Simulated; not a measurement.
**Al(100) slab, 5 layers: phonon inputs changed**

Which inputs matter for the phonons of Al(100) slab, 5 layers, and which break the run?

Calculated with an electronic-structure code; DFT LDA, scalar-relativistic, plane waves, PAW; PAW set soft_1.

## 1. Set-up

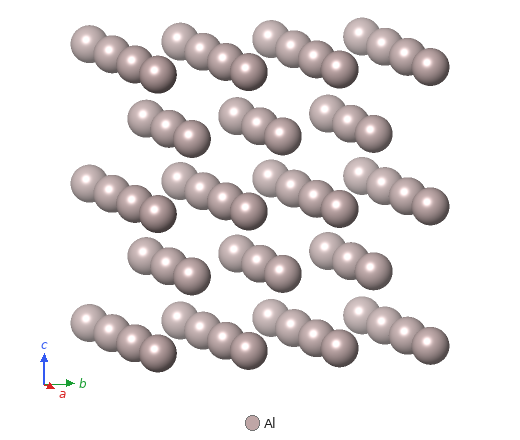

The starting structure, seen slightly off an axis (aluminium light grey). 3×3×1 cells are drawn. Some periodic images of atoms are drawn too.

The cell holds 5 atoms: 5 Al. Its edges and angles: a = 2.749 Å, b = 2.749 Å, c = 39.960 Å, α = 90.0°, β = 90.0°, γ = 90.0°. It derives from Al. Vacuum lies along c.

## 2. Modes at Γ

The cell comes from relaxations at this level that are not shown. The zone centre comes first: it holds the modes that light can see, as far as symmetry allows. No field response is asked, since the mesh shows no gap.

input.yaml

```yaml
crystal:
  lattice:
    - [1.9439128118, 1.9439128118, 0.0]
    - [-1.9439128118, 1.9439128118, 0.0]
    - [0.0, 0.0, 39.96001232]
  atoms:
    - { symbol: Al, position: [0.0, 0.0, 0.1607424992] }
    - { symbol: Al, position: [0.5, 0.5, 0.212979979] }
    - { symbol: Al, position: [0.0, 0.0, 0.2637636824] }
    - { symbol: Al, position: [0.5, 0.5, 0.3145473859] }
    - { symbol: Al, position: [0.0, 0.0, 0.3667848656] }
  periodic: [true, true, false]
kpoints:
  mp_grid: { grid: [12, 12, 1] }
hamiltonian:
  xc: lda
  pseudopotentials: { kind: paw, paw: { folder: soft_1 }, xc_functional: pbe }
scf:
  occupations: { method: methfessel_paxton, width: 0.2 }
output:
  eigenvalues: true
phonons:
  method: dfpt
```

Run with:

```console
$ dft run input.yaml --threads 4 --pin off --max-ram 16384MiB --backend cpu --events-out ev --progress --plain --runs-dir out
```

Numbers of over 12 decimals in the logs are rounded to 6 here.

What it wrote:

```text
Warning: crystal.symmetry: narrowed to the stabiliser of the run's FFT grids — unitary ops 16 → 8. A phonons.method: dfpt run fills in the rows of the dynamical matrix that it does not solve by its symmetry operations, which is exact only for operations that map its FFT grids onto themselves: filled in by any other, the frequencies could depend on the order in which like atoms are typed, or, by more than the grids' own error, on where the crystal sits among the grids' points. Excluded: 8 operations. The run can therefore solve more perturbations, solve them on more k-points, or both, and cost more. [rest of the remark cut]
Engine: dft, aarch64-unknown-linux-gnu
Pseudopotentials: kind: paw
Pseudopotential: Al, paw, valence charge 3, recommended cutoff 420 eV (normal), soft_1/Al.paw
Functional definition: SPW92
  exchange = slater_x
  correlation = pw_c
Crystal: 5 atoms, lattice volume = 302.002 Å³
Basis set: ecut = 420 eV, 6033 PW (Γ), exchange–correlation on 40×40×540 points (8 copies of the dense FFT grid, shifted against one another)
Bands: 13, of which v1, the nominal top of the filled ones, is band 8 counted from 1 (7 counted from 0)
Symmetry: 16 space group operations
k-points: 43 of 144 (irreducible under 2 space group operations, time reversal used)
Non-local potential: Al, projectors of the file, l = 0: 2, l = 1: 2, l = 2: 1
PAW form: soft (Blöchl's): semilocal exchange-correlation on the pseudo side does not see the compensation charge
PAW frozen core: Al, regenerated for the run's functional, and the local potential with it (the file was generated under x = pbe(κ = 0.804, μ = 0.219515), c = pbe(β = 0.066725))
PAW one-centre angular grid: Al, 110 points (default); XC on 64 Gauss nodes
Initial density: superposition of atomic densities (neutral atoms: chi_scale 0, normalization atom)
Initial wavefunctions: pseudopotential atomic-orbital guess
Functional: x = slater, c = lda
SCF iter   1: F=—  HF=-2564.297548 eV  |F-HF|=—  |Δ(HF+E_count)|=         —  Δρ=1.46e-2  dr2=8.05e0  ethr=3.10e-3  ⟨swp⟩=10.8  Hψ=5959  notcnv=0
preconditioner: auto → LDOS  [metal: Δε(μ)=0.107 eV  Ē_g=7.057 eV  σ=0.200 eV  W_gap=0.41  n_scr=20 (ndim 8)  ℏωp=8.3 eV  f_vac=0.649  D(μ)=1.93/eV (n_scr^D=12)  β→1.0]
SCF iter   2: F=—  HF=-2563.476104 eV  |F-HF|=—  |Δ(HF+E_count)|=   8.21e-1  S|Δr|=    0.00e0  Δρ=8.30e-3  dr2=1.58e0  ethr=3.10e-3  ⟨swp⟩=4.6  Hψ=1639  notcnv=0  defer=25
SCF iter   3: F=—  HF=-2563.340667 eV  |F-HF|=—  |Δ(HF+E_count)|=   1.35e-1  S|Δr|=    0.00e0  Δρ=1.36e-3  dr2=4.36e-2  ethr=3.10e-3  ⟨swp⟩=3.7  Hψ=1202  notcnv=0  defer=26
SCF iter   4: F=—  HF=-2563.334997 eV  |F-HF|=—  |Δ(HF+E_count)|=   5.67e-3  S|Δr|=    0.00e0  Δρ=3.50e-4  dr2=4.82e-4  ethr=2.90e-4  ⟨swp⟩=2.6  Hψ=1140  notcnv=0  defer=22
SCF iter   5: F=—  HF=-2563.335117 eV  |F-HF|=—  |Δ(HF+E_count)|=   1.20e-4  S|Δr|=    0.00e0  Δρ=8.30e-5  dr2=8.26e-5  ethr=3.21e-6  ⟨swp⟩=3.4  Hψ=1184  notcnv=0  defer=22
SCF iter   6: F=—  HF=-2563.335128 eV  |F-HF|=—  |Δ(HF+E_count)|=   1.06e-5  S|Δr|=    0.00e0  Δρ=1.17e-5  dr2=1.14e-6  ethr=5.51e-7  ⟨swp⟩=1.7  Hψ=639  notcnv=0  defer=22
SCF iter   7: F=—  HF=-2563.335119 eV  |F-HF|=—  |Δ(HF+E_count)|=   8.89e-6  S|Δr|=    0.00e0  Δρ=3.05e-6  dr2=9.25e-8  ethr=7.59e-9  ⟨swp⟩=3.5  Hψ=1211  notcnv=0  defer=23
SCF iter   8: F=—  HF=-2563.335119 eV  |F-HF|=—  |Δ(HF+E_count)|=   4.31e-8  S|Δr|=    0.00e0  Δρ=6.93e-7  dr2=1.44e-9  ethr=6.16e-10  ⟨swp⟩=2.7  Hψ=941  notcnv=0  defer=23
SCF iter   9: F=—  HF=-2563.335119 eV  |F-HF|=—  |Δ(HF+E_count)|=   2.62e-8  S|Δr|=    0.00e0  Δρ=9.92e-8  dr2=7.99e-11  ethr=9.60e-12  ⟨swp⟩=3.6  Hψ=1211  notcnv=0  defer=23
SCF iter  10: F=-2563.335119 eV  HF=-2563.335119 eV  |F-HF|=3.04e-10  |Δ(HF+E_count)|=  7.04e-10  S|Δr|=    0.00e0  Δρ=1.51e-8  dr2=7.38e-13  ethr=1.00e-12  ⟨swp⟩=17.3  Hψ=5364  notcnv=0
SCF 1 converged in 10 iterations: F = -2563.335119 eV  dr2 = 7.38e-13
  greatest PAW one-centre occupation: 0.489 electrons in one spin orbital (limit 2), on the Al atom at site 4 (counted from 0), in its partial waves of l = 0
DFPT response loops at Γ: preconditioner auto → none (partly filled bands, converged f_vac=0.663); β = 0.50; Broyden in place of MSR1
SCF converged after 10 iterations
Stability not checked: this state was not tested for a lower state beside it, because cold or Methfessel-Paxton smearing, or corrected tetrahedra, fill the levels in a way that the test cannot read (fill_not_monotonic; see scf.lower_state_search)
Free energy (F): -2563.335119 eV
Harris-Foulkes:  -2563.335119 eV  (|F-HF|=3.04e-10)
Internal energy: -2563.330056 eV  (E = F + TS)
E sigma→0 (E₀):  -2563.333853 eV
Entropy (-TS):   -0.005062 eV (-1.012 meV/atom)
Fermi energy:    -4.385254 eV
--- Per-component energies (eV) ---
  E_band       = -129.127594
  E_kinetic    = 112.562829
  E_local      = -17637.287327  (includes V_loc(G=0)·N_el)
  E_nonlocal   = 54.474962
  E_hartree    = 8753.402120
  E_xc         = -186.129164
  E_vxc        = -146.243480  (∫ρ·V_xc dr)
  E_paw        = -2226.356435  (= ΣΔE_a)
  E_vpaw       = -19.438795  (= ΣTr[D̂ρ^β])
  E_aug_tail   = -0.000020  (compensation charges beyond the density's cutoff)
  E_ewald      = 8565.724395
  E_core_change = 0.278583  (= ΣΔE_core)
  E_smearing   = -0.005062  (= −TS)
  E_closure    = -0.000000  (closes the sum)
  Σ components = -2563.335119   (vs F -2563.335119, Δ=0.00e0)
--- Band table (eV; the first three rows and the last of 43) ---
  k-point 0: bands = [... 4 lower, -8.8194, -6.9246, -3.9063, -1.7023 (-1.7023°), -0.4112 (-0.4182°), 0.2157, 0.6987, 1.2407, ... 1 higher]
  k-point 1: bands = [... 4 lower, -8.6877, -6.7989, -3.7823, -1.5773 (-1.5774°), -0.3131 (-0.3171°), -0.2085 (-0.2116°), 0.3330, 0.6472, ... 1 higher]
  k-point 2: bands = [... 4 lower, -8.2941, -6.4224, -3.4674, -2.5891, -1.8549, -1.1128 (-1.1129°), -0.4625 (-0.4625°), 0.1369, ... 1 higher]
  k-point 42: bands = [... 4 lower, -5.3131, -5.2527, -4.5958, -4.5958, -4.5900, -4.0473, -3.1986, -2.8642, ... 1 higher]
  ° read free of the cell's end (the report's vacuum.weakly_bound_levels)
--- Phonons (Γ-DFPT): 10 representative perturbations + reference, on 43 of 144 k-points (Σ response iterations 33) ---
  ASR residual: 5.976e-5 → 0.000e0 eV/Å²; symmetrization residual: 3.628e-6 eV/Å²
  The last average, over the group as it would stand without the narrowing to the FFT grids, took up to 1.999e-6 eV/Å² of the zone centre's force constants
  ASR residual per site (eV/Å²): 5.98e-5 5.96e-6 1.74e-5 4.72e-6 5.72e-5
  Γ frequencies (cm⁻¹): 0.00 0.00 0.00 58.25 58.25 106.60 106.60 127.58 152.78 152.78 185.00 191.34 191.34 277.95 328.19
  non-analytic LO–TO correction: not included (Born effective charges unavailable; polar crystals: no LO–TO splitting at Γ)
```

Elapsed: 36 s, on 4 threads of Arm Neoverse V1, shared host; peak memory 0.91 GiB; 2.3 min of CPU time.

The column dr2 measures how far the density is from self-consistency, as an energy; F and HF (Harris–Foulkes) agree once it is small.

This step gave:

```yaml
gap_on_the_k_mesh: 0 eV
sum_rule_residual_before_enforcement: 5.98e-5 eV/Å²
point_group: 4/mmm
area_per_atom: 1.512 Å²
highest_optical_mode_at_the_zone_centre_no_lo_to_term: 328.2 cm⁻¹
lowest_optical_zone_centre_mode: 58.25 cm⁻¹
```

Patterns of degenerate modes are one choice out of their space. Modes at Γ:

```csv
mode,frequency (cm⁻¹),symmetry
1,0.0,acoustic
2,0.0,acoustic
3,0.0,acoustic
4,58.2,Eg
5,58.2,Eg
6,106.6,Eu
7,106.6,Eu
8,127.6,A1g
9,152.8,Eg
10,152.8,Eg
11,185.0,A2u
12,191.3,Eu
13,191.3,Eu
14,277.9,A1g
15,328.2,A2u
```

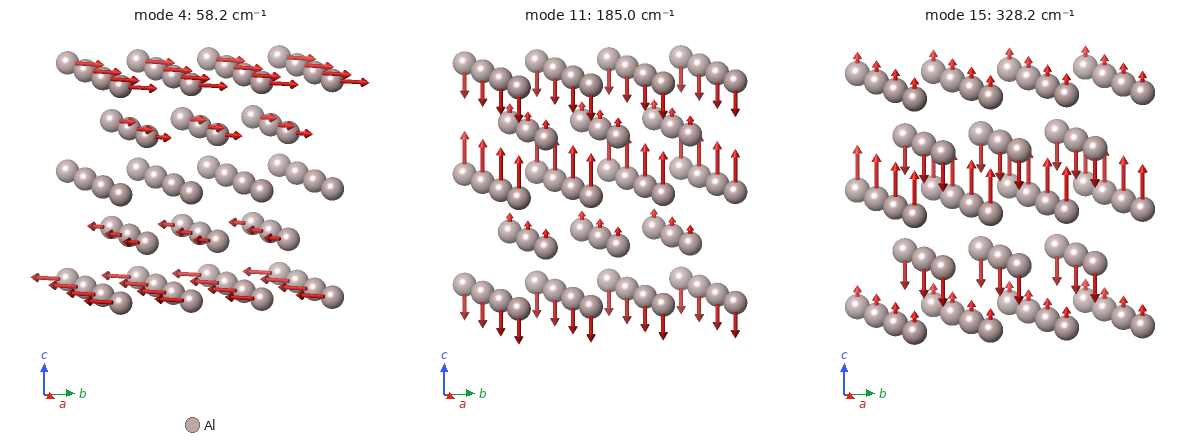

Displacement patterns of modes 4, 11 and 15 at Γ; arrows are exaggerated. 3×3×1 cells are drawn. Some periodic images of atoms are drawn too.

Before it was imposed, the acoustic sum rule was missed by 6.0e-5 eV/Å². Small misses are needed for a sound result but don't prove that mesh and cutoff are converged. The lowest optical mode is real, 58.2 cm⁻¹.

## 3. Response at finite wavevector

Stability and thermal properties need the whole zone. Linear response on a 4×4×1 q mesh gives force constants as far as a supercell of that size would.

input.yaml: that of step 2 with these lines changed.

```diff
@@ -23 +23,6 @@
   method: dfpt
+  qmesh: [4, 4, 1]
+  temperatures: { t_max: 1000, t_step: 50 }
+  qpath:
+    path: [[0.0, 0.0, 0.0], [0.0, 0.5, 0.0], [0.5, 0.5, 0.0], [0.0, 0.0, 0.0]]
+    npoints: 10
```

What it wrote:

```text
[...]
Crystal: 5 atoms, lattice volume = 302.002 Å³
Basis set: ecut = 420 eV, 6033 PW (Γ), exchange–correlation on 40×40×540 points (8 copies of the dense FFT grid, shifted against one another)
Bands: 13, of which v1, the nominal top of the filled ones, is band 8 counted from 1 (7 counted from 0)
Symmetry: 16 space group operations
k-points: 28 of 144 (irreducible under 8 space group operations)
[...]
SCF iter   1: F=—  HF=-2564.297651 eV  |F-HF|=—  |Δ(HF+E_count)|=         —  Δρ=1.46e-2  dr2=8.03e0  ethr=3.10e-3  ⟨swp⟩=11.0  Hψ=3920  notcnv=0
[...]
SCF iter  10: F=-2563.335119 eV  HF=-2563.335119 eV  |F-HF|=1.49e-10  |Δ(HF+E_count)|=  8.93e-10  S|Δr|=    0.00e0  Δρ=1.44e-8  dr2=8.02e-13  ethr=1.00e-12  ⟨swp⟩=17.9  Hψ=3572  notcnv=0
SCF 1 converged in 10 iterations: F = -2563.335119 eV  dr2 = 8.02e-13
[...]
phonons: the bands overlap, so this run is a metal and interpolates without the dipole-dipole term. If the crystal is really an insulator or semiconductor, its LO-TO splitting is missing
NSCF: frozen V_eff on 28 k-points
[...]
DFPT response loops at q = (0, 0, 0) (fractional): preconditioner auto → none (partly filled bands, converged f_vac=0.663); β = 0.50; Broyden in place of MSR1
[...]
SCF converged after 10 iterations
[...]
Free energy (F): -2563.335119 eV
[...]
Internal energy: -2563.330056 eV  (E = F + TS)
E sigma→0 (E₀):  -2563.333853 eV
Entropy (-TS):   -0.005062 eV (-1.012 meV/atom)
Fermi energy:    -4.385254 eV
[...]
--- Band table (eV; the first three rows and the last of 28) ---
  k-point 0: bands = [... 4 lower, -8.8194, -6.9246, -3.9063, -1.7023 (-1.7023°), -0.4112 (-0.4182°), 0.2156, 0.6984, 1.2403, ... 1 higher]
  k-point 1: bands = [... 4 lower, -8.6877, -6.7989, -3.7823, -1.5773 (-1.5774°), -0.3131 (-0.3171°), -0.2085 (-0.2116°), 0.3329, 0.6471, ... 1 higher]
  k-point 2: bands = [... 4 lower, -8.2941, -6.4224, -3.4674, -2.5891, -1.8549, -1.1128 (-1.1129°), -0.4625 (-0.4625°), 0.1368, ... 1 higher]
  k-point 27: bands = [... 4 lower, -5.3131, -5.2527, -4.5958, -4.5958, -4.5900, -4.0473, -3.1986, -2.8642, ... 1 higher]
  ° read free of the cell's end (the report's vacuum.weakly_bound_levels)
--- Phonons (Γ-DFPT): 10 representative perturbations + reference (Σ response iterations 33) ---
  ASR residual: 6.271e-5 → 0.000e0 eV/Å²; symmetrization residual: 5.722e-7 eV/Å²
[...]
ASR residual per site (eV/Å²): 6.27e-5 2.73e-6 2.85e-5 4.11e-6 6.19e-5
[...]
--- Phonons (arbitrary-q DFPT): 6 irreducible q on the 4×4×1 mesh ---
  q = [0.0000, 0.0000, 0.0000] (star 1, of the zone-centre solve; hermiticity 1.91e-7, symmetrization 5.93e-16, taken by the last average 2.35e-7): -0.00 0.00 0.00 58.25 58.25 106.60 106.60 127.58 152.78 152.78 185.00 191.34 191.34 277.95 328.19
  q = [0.0000, 0.2500, 0.0000] (star 4, 10 solved perturbations in 1140 linear systems a pass and spin channel, the states on 144 of 144 k-point pairs; hermiticity 1.05e-7, symmetrization 8.89e-10, taken by the last average 1.88e-7): 73.67 76.99 95.42 117.32 118.74 144.60 157.72 173.86 191.82 212.90 216.47 249.40 254.05 286.99 297.33
[...]
q = [0.2500, 0.2500, 0.0000] (star 4, 15 solved perturbations on 78 of 144 k-point pairs; hermiticity 1.18e-7, symmetrization 6.89e-10, taken by the last average 1.37e-7): 122.56 133.81 154.13 163.19 181.14 181.45 209.55 213.03 223.08 253.39 255.51 259.17 261.89 286.63 295.64
[...]
sum rule: each row above includes the acoustic sum rule's correction from the zone centre's row sums; it moved no ω² by more than (0.80 cm⁻¹)²
  mesh force constants: q→R imaginary residual 1.86e-18; ASR residual 6.271e-5 → 0.000e0 eV/Å²; symmetrization residual 8.882e-16 eV/Å²
  interpolated dispersion: 31 rows × 15 modes
  density of states and harmonic sums: on the 24×24×1 q-mesh, interpolated from the force constants of a 4×4×1 supercell (no non-analytic term)
  largest difference from the sums on the solved wave vectors: F 3.87e-2 eV, S 5.44e-5 and C_V 1.57e-5 eV/K
  zero-point energy: 0.192244 eV/cell   skipped modes (ω ≤ 0): 3   left out of the sums: 3.47e-4 of the cell's modes: C_V's classical limit lies that fraction below 3 k_B per atom; for a crystal, a wire or a layer, F and S can be off by more, and a phonons.interpolated_qmesh denser along its periods is the remedy for the sampling
```

The job ended after 5.6 min (4 threads; peak memory 1.4 GiB; 22 min of CPU time).

This step gave:

```yaml
sum_rule_residual_before_enforcement: 6.27e-5 eV/Å²
lowest_frequency_on_the_path: 0 cm⁻¹
highest_frequency_on_the_path_or_at_a_solved_wavevector: 333.1 cm⁻¹
mean_frequency: 206.8 cm⁻¹
lowest_mode_on_the_q_mesh_acoustic_modes_at_gamma_apart: 58.25 cm⁻¹
zero_point_energy_per_atom: 38.45 meV
heat_capacity_at_300_k: 22.80 J/(mol atoms K)
vibrational_entropy_at_300_k: 28.13 J/(mol atoms K)
```

Frequencies (cm⁻¹) solved at each irreducible wavevector; negative means imaginary. Frequencies by wavevector, by row:

| q in reciprocal lattice units | star | mode 1 | mode 2 | mode 3 | mode 4 | mode 13 | mode 14 | mode 15 |
| --- | --- | --- | --- | --- | --- | --- | --- | --- |
| 0 0 0 | 1 | 0 | 0 | 0 | 58.2 | 191.3 | 277.9 | 328.2 |
| 0 0.25 0 | 4 | 73.7 | 77 | 95.4 | 117.3 | 254.1 | 287 | 297.3 |
| 0 -0.5 0 | 2 | 71.3 | 74.2 | 139.9 | 140.9 | 323.8 | 326.1 | 333 |
| 0.25 0.25 0 | 4 | 122.6 | 133.8 | 154.1 | 163.2 | 261.9 | 286.6 | 295.6 |
| 0.25 -0.5 0 | 4 | 152.5 | 153.4 | 186 | 189 | 318.2 | 327.2 | 332.4 |
| -0.5 -0.5 0 | 1 | 153 | 162.7 | 198.3 | 208.2 | 311.7 | 332 | 332 |

Symmetry leaves 6 wavevectors to solve. The lowest mode among them, the acoustic zeros apart, lies at Γ and is real, 58.2 cm⁻¹.

(Part 1 of 2 ends here.)

[Logs are printed without paths, hosts, clocks, repeated set-up lines and the standing remarks that a program may print on its own settings, such as how far it seeks lower states.]

[Hosts, paths, dates, database ids (printed as entryN), source tags and the programs' standing remarks are cut or masked in the printed files.]
